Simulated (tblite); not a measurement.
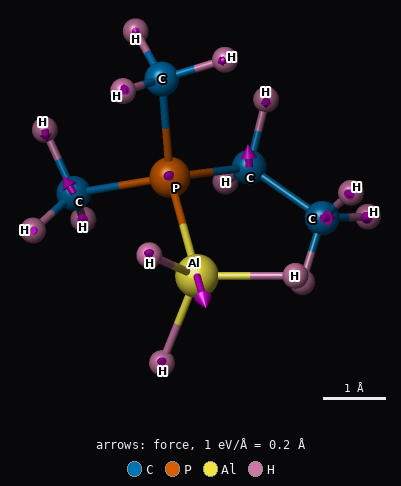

Starting geometry of C$_{4}$H$_{14}$AlP with the computed forces as purple arrows. The picture is a ball-and-stick view, seen from a free direction.

Method: tblite 0.8.0, GFN2-xTB geometry optimisation, gas phase. 

**What follows when this structure is relaxed?**

It isn't relaxed: the largest force vector, on the Al atom, is 3.78 eV/Å. The final displacements have little in common with the starting forces (cosine between the two patterns 0.16). The energy falls by 0.932 eV in 214 geometry steps. An H atom moves most after the best rigid fit: 1.14 Å. Largest moves by element: H 1.14 Å, Al 0.42 Å, C 0.40 Å, P 0.23 Å. Among the contacts that change: Al–P 2.253 → 2.493 Å, Al–H 1.610 → 1.568 Å, C–H 1.131 → 1.089 Å, C–P 1.815 → 1.839 Å. Bond angles that change, for instance: C–P–Al 113.9° → 130.9°, H–Al–H 106.1° → 119.3°, P–Al–H 110.1° → 98.5°. Among other motions, groups turn about Al–P by about 45°, C–P by about 40°, C–P by about 40°.

The GFN2-xTB geometry optimisation behind this (20 atoms in its input) took 1.4 s of wall time on one thread of Intel Xeon 6975P-C, with a peak memory of 0.18 GiB. The host was shared with other jobs, which can slow a run.
